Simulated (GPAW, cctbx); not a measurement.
# Bonding in MnSnI3 as X-rays see it

Aim: compute the bonding part of the density of MnSnI3, find which reflections carry it, and see how it biases an ordinary refinement.

The structure was built from the perovskite structure type, with a starting volume within about 10 % of a database entry's, and then relaxed; it need not be the stable form. All numbers below are calculated.

**1. Relax the structure**

The density hangs on the geometry, so cell and atoms are relaxed first, with the symmetry held. The cutoff is set higher than for the density because stress converges slowly with plane waves.

Settings: GPAW 26.7.0, PBE, 570 eV, 3×3×3 k-points, Fermi–Dirac width 0.05 eV, spin-polarised, BFGS to 0.03 eV/Å.

```text
cell
1.0
     6.119722087    0.000000000    0.000000000
     0.000000000    6.119722087    0.000000000
     0.000000000    0.000000000    6.119722087
Mn Sn I
1 1 3
Direct
0.000000000 0.000000000 0.000000000
0.500000000 0.500000000 0.500000000
0.000000000 0.500000000 0.500000000
0.500000000 0.000000000 0.500000000
0.500000000 0.500000000 0.000000000
```

```console
$ OMP_NUM_THREADS=1 mpirun -n 4 gpaw python run.py > gpaw.log
```

```text
BFGS:    0      -17.282222        0.008907
cell  6.1197 6.1197 6.1197  90.00 90.00 90.00
volume 229.190 A^3, largest force 0.000 eV/A, largest stress 0.03 GPa
```

The starting cell already met the threshold. After 0 steps the volume has changed by 0.0 % and the energy by 0.000 eV; the largest stress left is 0.03 GPa. It took 28 s on 4 cores of Intel(R) Xeon(R) CPU @ 2.80GHz (Skylake/Cascade Lake) (shared host), peak memory 1.2 GiB.

Relaxed structure: Pm-3m (no. 221), a = 6.1197 Å, b = 6.1197 Å, c = 6.1197 Å, α = 90.00°, β = 90.00°, γ = 90.00°.

```
atom  mult.    x    y    z
  I1      3    0  1/2  1/2
 Sn1      1  1/2  1/2  1/2
 Mn1      1    0    0    0
```

**2. The all-electron density**

X-rays see the whole electron density, so the PAW density is rebuilt with its core regions. Subtracting spherical free atoms from the same code cancels the cores and leaves the deformation density Δρ, the part due to bonding.

Settings: PBE, 450 eV, 3×3×3 k-points, Fermi–Dirac width 0.05 eV, spin-polarised; primitive cell of 5 atoms.

```console
$ OMP_NUM_THREADS=1 mpirun -n 4 gpaw python run.py > gpaw.log
```

```text
|iter:   1|       0s |  -17.131328 | -0.16 |       |  +4.0033|
|iter:   2|       1s |  -17.090581 | -1.93 | -1.10 |  +4.0732|
|iter:   3|       2s |  -27.012042 | -0.61 | -1.11 |  +5.7353|
...
|iter:  16|      13s |  -17.236346c| -6.10 | -3.56 |  +5.9838|
|iter:  17|      13s |  -17.236397c| -7.05 | -4.29c|  +5.9835|
|iter:  18|      14s |  -17.236366c| -7.61c| -4.50c|  +5.9838|
```

```text
grid (60, 60, 60)  electrons 234.000  moved by bonding 0.902 e
deformation density beyond 0.5 A of the nuclei: max 0.079, min -0.032 e/A^3
atom        x       y       z   Voronoi charge  moment
I 1    0.0000  0.5000  0.5000     -0.223       0.04
I 2    0.5000  0.0000  0.5000     -0.223       0.04
I 3    0.5000  0.5000  0.0000     -0.223       0.04
Sn4    0.5000  0.5000  0.5000      0.172       0.00
Mn5    0.0000  0.0000  0.0000      0.497       4.85
mean inner potential of superposed free atoms 10.583 V
total magnetic moment 5.984 muB
```

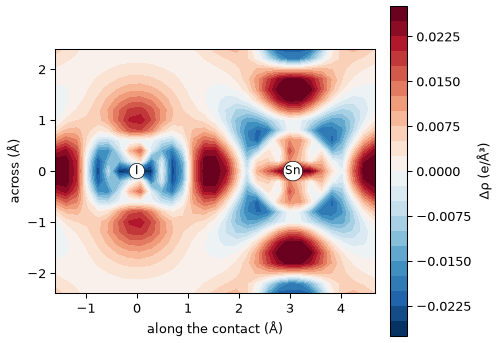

Deformation density in a plane through the shortest contact of the I atom at the origin; red gains electrons, blue loses them.

I gains most (-0.22 e) and Mn loses most (+0.50 e), as electronegativity suggests. Such charges fall far short of formal ones, since overlapping free atoms already put density on their neighbours. Along the shortest contact from the I atom at the map's origin, I–Sn at 3.06 Å, Δρ is +0.03 e/Å³ at the midpoint: little piles up between the atoms. Point values carry grid noise of about 0.01 e/Å³. The cell's moment is 5.98 μB; the largest inside an atomic sphere is 4.85 μB. The run needed 18 iterations, 22 s.

**3. From the density to structure factors**

The Fourier components of Δρ, added to those of the free atoms, give the static X-ray structure factors; the Mott–Bethe relation turns them into the Fourier components V of the potential that fast electrons feel.

```text
static structure factors of the conventional cell: F in electrons, V (Mott-Bethe) in volts
   h  k  l      d  |F| table  |F| free   |F| DFT   change   |V| free  |V| DFT  change %
   0  1  0  6.1197    74.415    74.398    74.660    0.262     2.698    2.502     -7.3
   0  1  1  4.3273    19.357    19.377    19.026   -0.351     0.982    1.114     13.4
   1  1  1  3.5332   116.128   116.176   116.326    0.150     4.450    4.413     -0.8
   0  2  0  3.0598   197.100   197.153   197.259    0.106     6.899    6.880     -0.3
   0  2  1  2.7368    65.191    65.288    65.244   -0.044     1.904    1.911      0.3
   1  2  1  2.4984    16.978    16.864    17.034    0.170     0.641    0.620     -3.3
   0  2  2  2.1636   177.758   177.734   177.727   -0.007     5.268    5.268      0.0
   1  2  2  2.0399    59.810    59.916    59.722   -0.194     1.505    1.521      1.1
   0  3  0  2.0399    59.810    59.916    59.764   -0.152     1.505    1.518      0.8
   0  3  1  1.9352    15.239    15.109    15.275    0.166     0.516    0.504     -2.4
   1  3  1  1.8452    94.906    94.889    94.891    0.002     2.663    2.663     -0.0
   2  2  2  1.7666   164.619   164.554   164.536   -0.019     4.334    4.336      0.0
   0  3  2  1.6973    56.053    56.108    55.979   -0.130     1.261    1.269      0.6
   1  3  2  1.6356    13.738    13.649    13.730    0.080     0.447    0.442     -1.0
```

The largest X-ray change is -0.35 e on 011, 1.8 % of |F|. For electrons V goes as (Z − F)/g², so a change of F counts against Z − F, which is small at low angle and wherever the atoms' terms cancel: |V| of 011 moves by +13.4 % (0.98 to 1.11 V) against -1.8 % in |F|. The last three rows still change by up to 0.13 e; the table stops while the angles are still low. The tabulated Hartree–Fock atoms differ from the free DFT atoms by up to 0.13 e, so the choice of reference atom matters too.

**4. How cheap can the run be?**

Cutoff and k-mesh: one is changed at a time, to find what the result needs.

| run | ΔF 011 (e) | ΔF 010 (e) | ΔF 122 (e) | q(I) (e) | moved (e) | time |
| --- | --- | --- | --- | --- | --- | --- |
| 450 eV 3×3×3 | -0.351 | +0.262 | -0.194 | -0.223 | 0.902 | 22 s |
| 250 eV 3×3×3 | -0.354 | +0.262 | -0.188 | -0.223 | 0.937 | 14 s |
| 350 eV 3×3×3 | -0.352 | +0.262 | -0.193 | -0.223 | 0.907 | 16 s |
| 750 eV 3×3×3 | -0.351 | +0.263 | -0.194 | -0.223 | 0.907 | 44 s |
| 450 eV 1×1×1 | -0.384 | +0.411 | -0.248 | -0.233 | 1.091 | 12 s |
| 450 eV 2×2×2 | -0.373 | +0.106 | -0.192 | -0.248 | 0.951 | 18 s |

Within 0.01 e of the base on all three: 250 eV 3×3×3, 350 eV 3×3×3 and 750 eV 3×3×3. The largest error, 0.156 e, comes with 450 eV 2×2×2. The moved charge is off by up to 21 % among these runs. Times are from shared hosts.

**5. Refining ordinary atoms against data with bonding**

Routine crystallography fits spherical atoms. To see the bias, intensities are simulated from tabulated atoms plus the DFT change ΔF, so that bonding alone can misfit (7688 reflections of the full sphere, merged to the counts below, to 0.5 Å, 1.5 % proportional noise plus counting noise, assumed isotropic U as listed, Δρ smeared by the mean U) and refined with cctbx over different ranges.

| range | data | R1 | GooF | U I1 (true 0.0035) | U Sn1 (true 0.0036) | U Mn1 (true 0.0046) | largest shift (Å) | Δρ max, min (e/Å³) |
| --- | --- | --- | --- | --- | --- | --- | --- | --- |
| all data | 240 | 0.0022 | 1.01 | 0.0035 | 0.0036 | 0.0046 | 0.0000 | 0.13, -0.16 |
| low resolution, d > 0.84 | 65 | 0.0018 | 0.93 | 0.0035 | 0.0036 | 0.0044 | 0.0000 | 0.06, -0.07 |
| high order, d < 0.75 | 155 | 0.0023 | 1.00 | 0.0035 | 0.0036 | 0.0046 | 0.0000 | 0.11, -0.11 |
| occupancies free, d > 0.7 | 101 | 0.0021 | 1.00 | 0.0035 | 0.0036 | 0.0047 | 0.0000 | 0.08, -0.11 |

With all data GooF is 1.01, so at this noise the bonding hardly shows; the top residual peak, near noise level, lies 0.00 Å from Mn and 4.33 Å from I, on the atom. No U is off by more than 3 s.u. at low resolution. Symmetry fixes every coordinate, so the shifts are zero by construction. With I1 held at 1 and the scale free, the other occupancies refine to Sn1 1.001(0.001) and Mn1 1.005(0.002), within three s.u. of full.

**6. Answer**

Bonding moves 0.90 e in the primitive cell of MnSnI3 and changes the structure factors of the conventional cell in the table above by at most 0.35 e (011, 1.8 %). The shortest bond, I–Sn, has Δρ = +0.03 e/Å³ at its midpoint. Within 0.01 e of the base on all three: 250 eV 3×3×3, 350 eV 3×3×3 and 750 eV 3×3×3. The largest error, 0.156 e, comes with 450 eV 2×2×2. The moved charge is off by up to 21 % among these runs. With all data GooF is 1.01, so at this noise the bonding hardly shows. Limits: static density, frozen cores, no spin–orbit coupling; a ferromagnetic start is the only order tried, and the real ground state may be antiferromagnetic or insulating.

[Outputs are excerpts: Python notices, other lines and further rows are left out; steps that failed or that the build refused (PBEsol, TPSS) are not shown.]

[Logs are printed without paths, hosts, clocks, repeated set-up lines and the standing remarks that a program may print on its own settings, such as how far it seeks lower states.]
